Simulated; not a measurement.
**GeH3Cl: molecular dynamics (part 1 of 4)**

GeH3Cl, computed with RKS B3LYP-D4/def2-SVP.

It belongs to a series of runs on one base structure; here: dynamics from the highest image of the converged band.

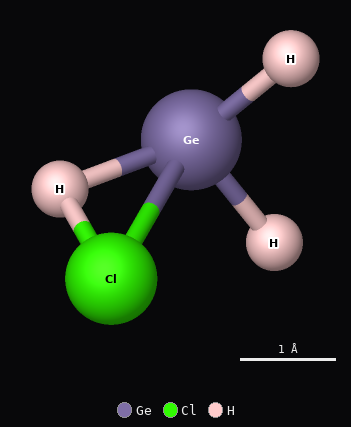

**Figure 1.** The input geometry (ball-and-stick view, seen at a tilt). Sticks mark near contacts. Bond lengths as drawn: Cl–Ge 2.61 Å, Cl–H 1.59 Å and Ge–H 1.56 to 1.70 Å.

**Input**
```yaml
crystal:
  periodic: [false, false, false]
  atoms:
    - { symbol: Ge, position_ang: [0.203328, 0.0, -0.490296] }
    - { symbol: Cl, position_ang: [1.258129, 0.0, 1.90083] }
    - { symbol: H, position_ang: [1.667943, 0.0, 0.363747] }
    - { symbol: H, position_ang: [-0.749149, 1.224713, -0.31019] }
    - { symbol: H, position_ang: [-0.74915, -1.224713, -0.31019] }
basis:
  gaussian: { orbitals: def2-SVP }
hamiltonian:
  xc: b3lyp
  dispersion: d4
md:
  timestep: 0.5
  n_steps: 200
  ensemble: nve
  temperature: 100.0
  initial_velocities: maxwell_boltzmann
  seed: 11672
```

Hardware: 1 thread of Arm Neoverse V1, 24 GiB of memory available, shared host.

Launched with:
```bash
dft run input.yaml --threads 1 --pin off --max-ram 2048MiB --backend cpu --events-out ev --progress --plain --runs-dir out
```

**Log**
```
Engine: dft, aarch64-unknown-linux-gnu
Functional definition: B3LYP
  parameter a0 = 0.2
  parameter ax = 0.72
  parameter ac = 0.81
  exchange = (1 - a0 - ax)*slater_x + ax*b88_x + a0*exact_x
  correlation = (1 - ac)*vwn_rpa_c + ac*lyp_c
680 factors; integrals over basis functions are off by at most 3.0e-4 eV
mean field evaluation 1: about -69078.3554 eV, gradient 1.7e1 eV
mean field evaluation 2: about -69077.8361 eV, gradient 2.2e1 eV
mean field evaluation 4: about -69078.8877 eV, gradient 1.1e0 eV
mean field evaluation 8: about -69078.8946 eV, gradient 7.1e-3 eV
mean field evaluation 16: about -69078.8946 eV, gradient 2.9e-5 eV
mean field -69078.89459101 eV, -2538.6025528632 hartree, gradient 2.9e-5 eV, S^2 0.000000; 0 other end points of the search recorded, 0 dependent functions left out
the calculation of the forces begins
reference -69078.89480056 eV, -2538.6025605638 hartree; 26, 26 occupied and 39, 39 virtual orbitals, 680 factors
md step     0: t =     0.00 fs  T =   100.0 K  F+E_penalty+E_count = -69079.01950814 eV  E_kin = 0.038778 eV  conserved = -69078.98073014 eV  (26 SCF iters)
these checks for a lower state are left out or cut short: starts, cluster_reference, orbital_swaps, neighbouring_geometries, increment
680 factors; integrals over basis functions are off by at most 3.1e-4 eV
mean field -69078.89416100 eV, -2538.6025370604 hartree, gradient 8.5e-6 eV, S^2 0.000000; 0 other end points of the search recorded, 0 dependent functions left out
the calculation of the forces begins
reference -69078.89437047 eV, -2538.6025447585 hartree; 26, 26 occupied and 39, 39 virtual orbitals, 680 factors
md step     1: t =     0.50 fs  T =    99.2 K  F+E_penalty+E_count = -69079.01918027 eV  E_kin = 0.038452 eV  conserved = -69078.98072876 eV  (24 SCF iters)
[... from here on the SCF iterations and repeated set-up lines of each step are left out, up to the last step ...]
md step     2: t =     1.00 fs  T =    96.6 K  F+E_penalty+E_count = -69079.01819308 eV  E_kin = 0.037469 eV  conserved = -69078.98072390 eV  (24 SCF iters)
md step     3: t =     1.50 fs  T =    92.6 K  F+E_penalty+E_count = -69079.01662601 eV  E_kin = 0.035910 eV  conserved = -69078.98071605 eV  (24 SCF iters)
md step     4: t =     2.00 fs  T =    87.4 K  F+E_penalty+E_count = -69079.01460632 eV  E_kin = 0.033900 eV  conserved = -69078.98070623 eV  (24 SCF iters)
md step     5: t =     2.50 fs  T =    81.5 K  F+E_penalty+E_count = -69079.01229312 eV  E_kin = 0.031598 eV  conserved = -69078.98069556 eV  (24 SCF iters)
md step     6: t =     3.00 fs  T =    75.2 K  F+E_penalty+E_count = -69079.00985849 eV  E_kin = 0.029173 eV  conserved = -69078.98068533 eV  (25 SCF iters)
md step     7: t =     3.50 fs  T =    69.1 K  F+E_penalty+E_count = -69079.00746746 eV  E_kin = 0.026791 eV  conserved = -69078.98067665 eV  (24 SCF iters)
md step     8: t =     4.00 fs  T =    63.4 K  F+E_penalty+E_count = -69079.00526050 eV  E_kin = 0.024590 eV  conserved = -69078.98067033 eV  (24 SCF iters)
md step     9: t =     4.50 fs  T =    58.5 K  F+E_penalty+E_count = -69079.00334069 eV  E_kin = 0.022674 eV  conserved = -69078.98066692 eV  (24 SCF iters)
md step    10: t =     5.00 fs  T =    54.4 K  F+E_penalty+E_count = -69079.00176681 eV  E_kin = 0.021101 eV  conserved = -69078.98066608 eV  (23 SCF iters)
md step    11: t =     5.50 fs  T =    51.3 K  F+E_penalty+E_count = -69079.00055479 eV  E_kin = 0.019887 eV  conserved = -69078.98066751 eV  (24 SCF iters)
md step    12: t =     6.00 fs  T =    49.0 K  F+E_penalty+E_count = -69078.99968432 eV  E_kin = 0.019014 eV  conserved = -69078.98067054 eV  (24 SCF iters)
md step    13: t =     6.50 fs  T =    47.5 K  F+E_penalty+E_count = -69078.99911056 eV  E_kin = 0.018437 eV  conserved = -69078.98067404 eV  (25 SCF iters)
md step    14: t =     7.00 fs  T =    46.7 K  F+E_penalty+E_count = -69078.99877960 eV  E_kin = 0.018102 eV  conserved = -69078.98067749 eV  (24 SCF iters)
md step    15: t =     7.50 fs  T =    46.3 K  F+E_penalty+E_count = -69078.99864173 eV  E_kin = 0.017962 eV  conserved = -69078.98067950 eV  (24 SCF iters)
md step    16: t =     8.00 fs  T =    46.4 K  F+E_penalty+E_count = -69078.99866590 eV  E_kin = 0.017986 eV  conserved = -69078.98067982 eV  (24 SCF iters)
md step    17: t =     8.50 fs  T =    46.9 K  F+E_penalty+E_count = -69078.99884738 eV  E_kin = 0.018169 eV  conserved = -69078.98067828 eV  (24 SCF iters)
md step    18: t =     9.00 fs  T =    47.8 K  F+E_penalty+E_count = -69078.99921146 eV  E_kin = 0.018537 eV  conserved = -69078.98067488 eV  (24 SCF iters)
md step    19: t =     9.50 fs  T =    49.4 K  F+E_penalty+E_count = -69078.99981204 eV  E_kin = 0.019142 eV  conserved = -69078.98067013 eV  (24 SCF iters)
md step    20: t =    10.00 fs  T =    51.7 K  F+E_penalty+E_count = -69079.00072438 eV  E_kin = 0.020060 eV  conserved = -69078.98066472 eV  (24 SCF iters)
md step    21: t =    10.50 fs  T =    55.1 K  F+E_penalty+E_count = -69079.00203394 eV  E_kin = 0.021375 eV  conserved = -69078.98065940 eV  (26 SCF iters)
md step    22: t =    11.00 fs  T =    59.7 K  F+E_penalty+E_count = -69079.00382306 eV  E_kin = 0.023168 eV  conserved = -69078.98065535 eV  (24 SCF iters)
md step    23: t =    11.50 fs  T =    65.8 K  F+E_penalty+E_count = -69079.00615564 eV  E_kin = 0.025502 eV  conserved = -69078.98065324 eV  (24 SCF iters)
md step    24: t =    12.00 fs  T =    73.3 K  F+E_penalty+E_count = -69079.00906458 eV  E_kin = 0.028411 eV  conserved = -69078.98065370 eV  (24 SCF iters)
md step    25: t =    12.50 fs  T =    82.2 K  F+E_penalty+E_count = -69079.01254216 eV  E_kin = 0.031885 eV  conserved = -69078.98065701 eV  (24 SCF iters)
md step    26: t =    13.00 fs  T =    92.5 K  F+E_penalty+E_count = -69079.01653551 eV  E_kin = 0.035872 eV  conserved = -69078.98066308 eV  (25 SCF iters)
md step    27: t =    13.50 fs  T =   103.9 K  F+E_penalty+E_count = -69079.02094830 eV  E_kin = 0.040277 eV  conserved = -69078.98067143 eV  (24 SCF iters)
md step    28: t =    14.00 fs  T =   116.0 K  F+E_penalty+E_count = -69079.02564859 eV  E_kin = 0.044967 eV  conserved = -69078.98068141 eV  (24 SCF iters)
md step    29: t =    14.50 fs  T =   128.4 K  F+E_penalty+E_count = -69079.03048113 eV  E_kin = 0.049789 eV  conserved = -69078.98069194 eV  (24 SCF iters)
md step    30: t =    15.00 fs  T =   140.8 K  F+E_penalty+E_count = -69079.03528343 eV  E_kin = 0.054582 eV  conserved = -69078.98070162 eV  (24 SCF iters)
md step    31: t =    15.50 fs  T =   152.6 K  F+E_penalty+E_count = -69079.03990301 eV  E_kin = 0.059194 eV  conserved = -69078.98070945 eV  (24 SCF iters)
md step    32: t =    16.00 fs  T =   163.7 K  F+E_penalty+E_count = -69079.04421310 eV  E_kin = 0.063498 eV  conserved = -69078.98071533 eV  (23 SCF iters)
md step    33: t =    16.50 fs  T =   173.8 K  F+E_penalty+E_count = -69079.04812234 eV  E_kin = 0.067404 eV  conserved = -69078.98071861 eV  (23 SCF iters)
md step    34: t =    17.00 fs  T =   182.7 K  F+E_penalty+E_count = -69079.05158193 eV  E_kin = 0.070863 eV  conserved = -69078.98071931 eV  (23 SCF iters)
md step    35: t =    17.50 fs  T =   190.5 K  F+E_penalty+E_count = -69079.05458500 eV  E_kin = 0.073867 eV  conserved = -69078.98071786 eV  (23 SCF iters)
md step    36: t =    18.00 fs  T =   197.1 K  F+E_penalty+E_count = -69079.05716042 eV  E_kin = 0.076445 eV  conserved = -69078.98071497 eV  (23 SCF iters)
md step    37: t =    18.50 fs  T =   202.8 K  F+E_penalty+E_count = -69079.05936203 eV  E_kin = 0.078651 eV  conserved = -69078.98071150 eV  (24 SCF iters)
md step    38: t =    19.00 fs  T =   207.7 K  F+E_penalty+E_count = -69079.06125536 eV  E_kin = 0.080547 eV  conserved = -69078.98070816 eV  (25 SCF iters)
md step    39: t =    19.50 fs  T =   212.0 K  F+E_penalty+E_count = -69079.06290535 eV  E_kin = 0.082200 eV  conserved = -69078.98070576 eV  (25 SCF iters)
md step    40: t =    20.00 fs  T =   215.7 K  F+E_penalty+E_count = -69079.06436594 eV  E_kin = 0.083661 eV  conserved = -69078.98070448 eV  (25 SCF iters)
md step    41: t =    20.50 fs  T =   219.1 K  F+E_penalty+E_count = -69079.06567619 eV  E_kin = 0.084972 eV  conserved = -69078.98070409 eV  (25 SCF iters)
md step    42: t =    21.00 fs  T =   222.2 K  F+E_penalty+E_count = -69079.06686257 eV  E_kin = 0.086159 eV  conserved = -69078.98070400 eV  (25 SCF iters)
md step    43: t =    21.50 fs  T =   225.0 K  F+E_penalty+E_count = -69079.06794729 eV  E_kin = 0.087244 eV  conserved = -69078.98070337 eV  (25 SCF iters)
md step    44: t =    22.00 fs  T =   227.6 K  F+E_penalty+E_count = -69079.06896023 eV  E_kin = 0.088259 eV  conserved = -69078.98070133 eV  (25 SCF iters)
md step    45: t =    22.50 fs  T =   230.2 K  F+E_penalty+E_count = -69079.06995078 eV  E_kin = 0.089253 eV  conserved = -69078.98069738 eV  (25 SCF iters)
md step    46: t =    23.00 fs  T =   232.9 K  F+E_penalty+E_count = -69079.07099477 eV  E_kin = 0.090303 eV  conserved = -69078.98069171 eV  (25 SCF iters)
md step    47: t =    23.50 fs  T =   236.0 K  F+E_penalty+E_count = -69079.07219198 eV  E_kin = 0.091507 eV  conserved = -69078.98068481 eV  (25 SCF iters)
md step    48: t =    24.00 fs  T =   239.8 K  F+E_penalty+E_count = -69079.07365511 eV  E_kin = 0.092977 eV  conserved = -69078.98067815 eV  (25 SCF iters)
md step    49: t =    24.50 fs  T =   244.5 K  F+E_penalty+E_count = -69079.07548931 eV  E_kin = 0.094816 eV  conserved = -69078.98067324 eV  (25 SCF iters)
md step    50: t =    25.00 fs  T =   250.4 K  F+E_penalty+E_count = -69079.07777060 eV  E_kin = 0.097099 eV  conserved = -69078.98067115 eV  (25 SCF iters)
md step    51: t =    25.50 fs  T =   257.5 K  F+E_penalty+E_count = -69079.08053000 eV  E_kin = 0.099858 eV  conserved = -69078.98067225 eV  (25 SCF iters)
md step    52: t =    26.00 fs  T =   265.8 K  F+E_penalty+E_count = -69079.08375017 eV  E_kin = 0.103074 eV  conserved = -69078.98067589 eV  (25 SCF iters)
md step    53: t =    26.50 fs  T =   275.1 K  F+E_penalty+E_count = -69079.08737843 eV  E_kin = 0.106697 eV  conserved = -69078.98068107 eV  (25 SCF iters)
md step    54: t =    27.00 fs  T =   285.4 K  F+E_penalty+E_count = -69079.09135033 eV  E_kin = 0.110666 eV  conserved = -69078.98068445 eV  (28 SCF iters)
md step    55: t =    27.50 fs  T =   296.4 K  F+E_penalty+E_count = -69079.09562543 eV  E_kin = 0.114941 eV  conserved = -69078.98068485 eV  (28 SCF iters)
md step    56: t =    28.00 fs  T =   308.2 K  F+E_penalty+E_count = -69079.10021290 eV  E_kin = 0.119532 eV  conserved = -69078.98068119 eV  (28 SCF iters)
md step    57: t =    28.50 fs  T =   321.1 K  F+E_penalty+E_count = -69079.10518764 eV  E_kin = 0.124514 eV  conserved = -69078.98067347 eV  (28 SCF iters)
md step    58: t =    29.00 fs  T =   335.3 K  F+E_penalty+E_count = -69079.11068777 eV  E_kin = 0.130025 eV  conserved = -69078.98066316 eV  (28 SCF iters)
md step    59: t =    29.50 fs  T =   351.3 K  F+E_penalty+E_count = -69079.11689253 eV  E_kin = 0.136240 eV  conserved = -69078.98065239 eV  (28 SCF iters)
md step    60: t =    30.00 fs  T =   369.6 K  F+E_penalty+E_count = -69079.12398669 eV  E_kin = 0.143343 eV  conserved = -69078.98064382 eV  (28 SCF iters)
md step    61: t =    30.50 fs  T =   390.6 K  F+E_penalty+E_count = -69079.13211733 eV  E_kin = 0.151477 eV  conserved = -69078.98064022 eV  (28 SCF iters, 3 dispersion substeps)
md step    62: t =    31.00 fs  T =   414.4 K  F+E_penalty+E_count = -69079.14135330 eV  E_kin = 0.160710 eV  conserved = -69078.98064323 eV  (26 SCF iters, 3 dispersion substeps)
md step    63: t =    31.50 fs  T =   441.0 K  F+E_penalty+E_count = -69079.15165515 eV  E_kin = 0.171002 eV  conserved = -69078.98065360 eV  (28 SCF iters, 3 dispersion substeps)
md step    64: t =    32.00 fs  T =   469.8 K  F+E_penalty+E_count = -69079.16286333 eV  E_kin = 0.182193 eV  conserved = -69078.98067052 eV  (28 SCF iters, 3 dispersion substeps)
md step    65: t =    32.50 fs  T =   500.3 K  F+E_penalty+E_count = -69079.17470921 eV  E_kin = 0.194018 eV  conserved = -69078.98069118 eV  (28 SCF iters, 3 dispersion substeps)
md step    66: t =    33.00 fs  T =   531.6 K  F+E_penalty+E_count = -69079.18685239 eV  E_kin = 0.206139 eV  conserved = -69078.98071313 eV  (27 SCF iters, 3 dispersion substeps)
md step    67: t =    33.50 fs  T =   562.7 K  F+E_penalty+E_count = -69079.19893268 eV  E_kin = 0.218201 eV  conserved = -69078.98073170 eV  (27 SCF iters, 3 dispersion substeps)
md step    68: t =    34.00 fs  T =   592.8 K  F+E_penalty+E_count = -69079.21063707 eV  E_kin = 0.229894 eV  conserved = -69078.98074306 eV  (27 SCF iters, 3 dispersion substeps)
md step    69: t =    34.50 fs  T =   621.5 K  F+E_penalty+E_count = -69079.22175890 eV  E_kin = 0.241014 eV  conserved = -69078.98074502 eV  (27 SCF iters, 3 dispersion substeps)
md step    70: t =    35.00 fs  T =   648.6 K  F+E_penalty+E_count = -69079.23223367 eV  E_kin = 0.251496 eV  conserved = -69078.98073790 eV  (27 SCF iters, 3 dispersion substeps)
md step    71: t =    35.50 fs  T =   674.1 K  F+E_penalty+E_count = -69079.24213700 eV  E_kin = 0.261412 eV  conserved = -69078.98072541 eV  (26 SCF iters, 3 dispersion substeps)
md step    72: t =    36.00 fs  T =   698.7 K  F+E_penalty+E_count = -69079.25163673 eV  E_kin = 0.270925 eV  conserved = -69078.98071198 eV  (27 SCF iters, 3 dispersion substeps)
md step    73: t =    36.50 fs  T =   722.6 K  F+E_penalty+E_count = -69079.26091664 eV  E_kin = 0.280212 eV  conserved = -69078.98070422 eV  (28 SCF iters, 3 dispersion substeps)
md step    74: t =    37.00 fs  T =   746.2 K  F+E_penalty+E_count = -69079.27008680 eV  E_kin = 0.289380 eV  conserved = -69078.98070661 eV  (28 SCF iters, 3 dispersion substeps)
md step    75: t =    37.50 fs  T =   769.5 K  F+E_penalty+E_count = -69079.27912068 eV  E_kin = 0.298400 eV  conserved = -69078.98072029 eV  (28 SCF iters, 3 dispersion substeps)
md step    76: t =    38.00 fs  T =   791.9 K  F+E_penalty+E_count = -69079.28784092 eV  E_kin = 0.307098 eV  conserved = -69078.98074255 eV  (28 SCF iters, 3 dispersion substeps)
md step    77: t =    38.50 fs  T =   812.8 K  F+E_penalty+E_count = -69079.29596138 eV  E_kin = 0.315194 eV  conserved = -69078.98076783 eV  (28 SCF iters, 3 dispersion substeps)
md step    78: t =    39.00 fs  T =   831.3 K  F+E_penalty+E_count = -69079.30316922 eV  E_kin = 0.322379 eV  conserved = -69078.98078994 eV  (28 SCF iters, 3 dispersion substeps)
md step    79: t =    39.50 fs  T =   846.9 K  F+E_penalty+E_count = -69079.30921632 eV  E_kin = 0.328412 eV  conserved = -69078.98080402 eV  (28 SCF iters, 3 dispersion substeps)
md step    80: t =    40.00 fs  T =   859.2 K  F+E_penalty+E_count = -69079.31398902 eV  E_kin = 0.333181 eV  conserved = -69078.98080783 eV  (28 SCF iters, 3 dispersion substeps)
md step    81: t =    40.50 fs  T =   868.4 K  F+E_penalty+E_count = -69079.31753670 eV  E_kin = 0.336735 eV  conserved = -69078.98080207 eV  (26 SCF iters, 3 dispersion substeps)
md step    82: t =    41.00 fs  T =   874.9 K  F+E_penalty+E_count = -69079.32005492 eV  E_kin = 0.339265 eV  conserved = -69078.98078955 eV  (28 SCF iters, 3 dispersion substeps)
md step    83: t =    41.50 fs  T =   879.5 K  F+E_penalty+E_count = -69079.32183387 eV  E_kin = 0.341059 eV  conserved = -69078.98077457 eV  (27 SCF iters, 3 dispersion substeps)
md step    84: t =    42.00 fs  T =   883.0 K  F+E_penalty+E_count = -69079.32318800 eV  E_kin = 0.342427 eV  conserved = -69078.98076111 eV  (27 SCF iters, 3 dispersion substeps)
md step    85: t =    42.50 fs  T =   886.2 K  F+E_penalty+E_count = -69079.32438673 eV  E_kin = 0.343635 eV  conserved = -69078.98075181 eV  (27 SCF iters, 3 dispersion substeps)
md step    86: t =    43.00 fs  T =   889.3 K  F+E_penalty+E_count = -69079.32560346 eV  E_kin = 0.344853 eV  conserved = -69078.98075014 eV  (27 SCF iters, 3 dispersion substeps)
md step    87: t =    43.50 fs  T =   892.6 K  F+E_penalty+E_count = -69079.32688083 eV  E_kin = 0.346127 eV  conserved = -69078.98075415 eV  (27 SCF iters, 3 dispersion substeps)
md step    88: t =    44.00 fs  T =   895.8 K  F+E_penalty+E_count = -69079.32813637 eV  E_kin = 0.347374 eV  conserved = -69078.98076264 eV  (27 SCF iters, 3 dispersion substeps)
md step    89: t =    44.50 fs  T =   898.5 K  F+E_penalty+E_count = -69079.32918762 eV  E_kin = 0.348414 eV  conserved = -69078.98077315 eV  (28 SCF iters, 3 dispersion substeps)
md step    90: t =    45.00 fs  T =   900.0 K  F+E_penalty+E_count = -69079.32980093 eV  E_kin = 0.349019 eV  conserved = -69078.98078170 eV  (27 SCF iters, 3 dispersion substeps)
md step    91: t =    45.50 fs  T =   899.9 K  F+E_penalty+E_count = -69079.32975432 eV  E_kin = 0.348969 eV  conserved = -69078.98078483 eV  (28 SCF iters, 3 dispersion substeps)
md step    92: t =    46.00 fs  T =   897.7 K  F+E_penalty+E_count = -69079.32889664 eV  E_kin = 0.348116 eV  conserved = -69078.98078034 eV  (28 SCF iters, 3 dispersion substeps)
md step    93: t =    46.50 fs  T =   893.3 K  F+E_penalty+E_count = -69079.32718871 eV  E_kin = 0.346421 eV  conserved = -69078.98076787 eV  (28 SCF iters, 3 dispersion substeps)
md step    94: t =    47.00 fs  T =   887.0 K  F+E_penalty+E_count = -69079.32471398 eV  E_kin = 0.343964 eV  conserved = -69078.98074996 eV  (28 SCF iters, 3 dispersion substeps)
md step    95: t =    47.50 fs  T =   879.2 K  F+E_penalty+E_count = -69079.32165025 eV  E_kin = 0.340919 eV  conserved = -69078.98073083 eV  (28 SCF iters, 3 dispersion substeps)
md step    96: t =    48.00 fs  T =   870.3 K  F+E_penalty+E_count = -69079.31820968 eV  E_kin = 0.337494 eV  conserved = -69078.98071575 eV  (28 SCF iters, 3 dispersion substeps)
md step    97: t =    48.50 fs  T =   860.9 K  F+E_penalty+E_count = -69079.31456358 eV  E_kin = 0.333854 eV  conserved = -69078.98070909 eV  (27 SCF iters, 3 dispersion substeps)
md step    98: t =    49.00 fs  T =   851.2 K  F+E_penalty+E_count = -69079.31077988 eV  E_kin = 0.330068 eV  conserved = -69078.98071228 eV  (26 SCF iters, 3 dispersion substeps)
md step    99: t =    49.50 fs  T =   840.9 K  F+E_penalty+E_count = -69079.30679867 eV  E_kin = 0.326074 eV  conserved = -69078.98072420 eV  (26 SCF iters, 3 dispersion substeps)
md step   100: t =    50.00 fs  T =   829.6 K  F+E_penalty+E_count = -69079.30245265 eV  E_kin = 0.321712 eV  conserved = -69078.98074038 eV  (25 SCF iters, 3 dispersion substeps)
md step   101: t =    50.50 fs  T =   816.9 K  F+E_penalty+E_count = -69079.29752808 eV  E_kin = 0.316773 eV  conserved = -69078.98075460 eV  (24 SCF iters, 3 dispersion substeps)
md step   102: t =    51.00 fs  T =   802.2 K  F+E_penalty+E_count = -69079.29184653 eV  E_kin = 0.311083 eV  conserved = -69078.98076342 eV  (26 SCF iters, 3 dispersion substeps)
md step   103: t =    51.50 fs  T =   785.4 K  F+E_penalty+E_count = -69079.28533014 eV  E_kin = 0.304567 eV  conserved = -69078.98076317 eV  (27 SCF iters, 3 dispersion substeps)
md step   104: t =    52.00 fs  T =   766.6 K  F+E_penalty+E_count = -69079.27804296 eV  E_kin = 0.297289 eV  conserved = -69078.98075374 eV  (27 SCF iters, 3 dispersion substeps)
md step   105: t =    52.50 fs  T =   746.4 K  F+E_penalty+E_count = -69079.27018743 eV  E_kin = 0.289449 eV  conserved = -69078.98073810 eV  (27 SCF iters, 3 dispersion substeps)
md step   106: t =    53.00 fs  T =   725.5 K  F+E_penalty+E_count = -69079.26206117 eV  E_kin = 0.281342 eV  conserved = -69078.98071913 eV  (27 SCF iters, 3 dispersion substeps)
```

Timing: the B3LYP-D4/def2-SVP dynamics run behind this (5 atoms in its input) took 6.2 min of wall time on one thread of Arm Neoverse V1. The machine was shared, and the program was a development build.
